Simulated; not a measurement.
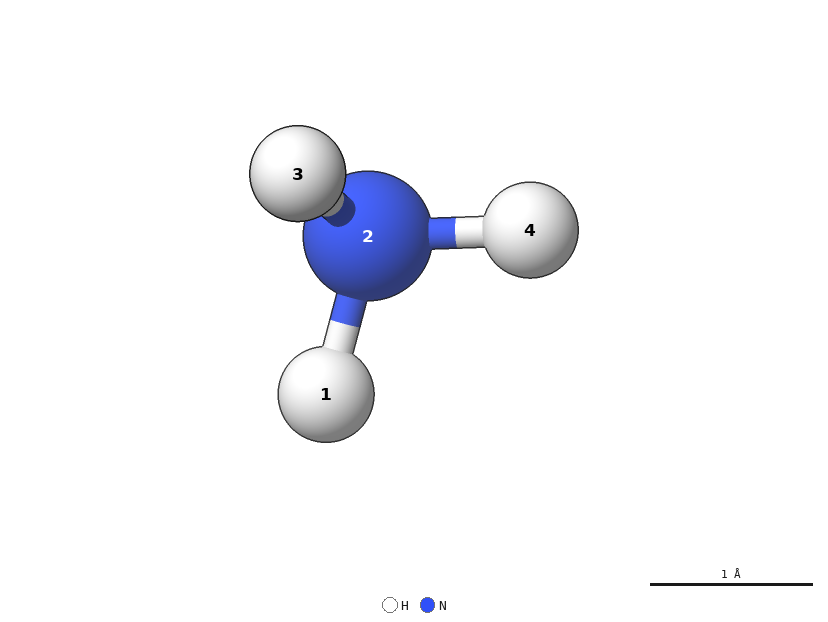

Orthographic view with a scale bar. Computed geometry: PBE0-D4/def2-TZVP optimisation.

Give an XYZ file in the frame of the picture: x to the right, y up, z towards the viewer, origin at the mean of the atomic positions.

```xyz
4
NH3
H   -0.34  -0.84  -0.28
N   -0.08   0.14  -0.23
H   -0.51   0.52   0.60
H    0.92   0.18  -0.09
```

Run time: the PBE0-D4/def2-TZVP relaxation behind this (4 atoms in its input) took 0.7 s of wall time on 4 threads of Arm Neoverse V2. The host was shared with other jobs. The program was a development build.
